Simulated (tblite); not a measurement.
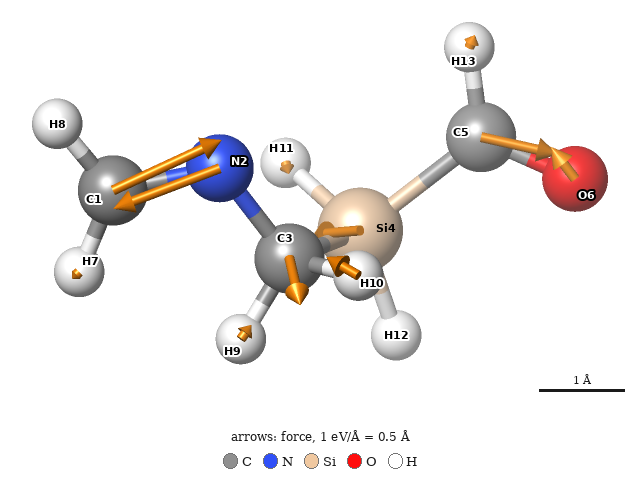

Starting geometry of C3H7NOSi with the computed forces as orange arrows. A ball-and-stick model, seen at a tilt.

The calculation used GFN2-xTB geometry optimisation, gas phase (tblite). 

### What follows when this structure is relaxed?

It isn't relaxed: the largest force vector, on C1, is 2.86 eV/Å. The final displacements have little in common with the starting forces (cosine between the two patterns 0.10). The atom that moves furthest after the best rigid fit is O6 (0.92 Å). By element the largest moves are O 0.92 Å, H 0.78 Å, C 0.34 Å, N 0.25 Å, Si 0.21 Å. Some distances before and after: Si4–C5 1.850 → 1.921 Å, C1–N2 1.297 → 1.253 Å, C3–Si4 1.876 → 1.919 Å, C3–H10 1.131 → 1.092 Å. Among the angles between lasting bonds that change: Si4–C5–O6 118.0° → 124.2°, N2–C3–Si4 112.5° → 106.4°, C1–N2–C3 115.2° → 120.9°. Among other motions, groups turn about Si4–C5 by about 40°, C3–Si4 by about 25°. The energy falls by 0.294 eV in 92 geometry steps.

The GFN2-xTB geometry optimisation behind this (13 atoms in its input) took 0.79 s of wall time on one thread of Arm Neoverse N1, with a peak memory of 0.18 GiB. The host was shared, so the time is rough.
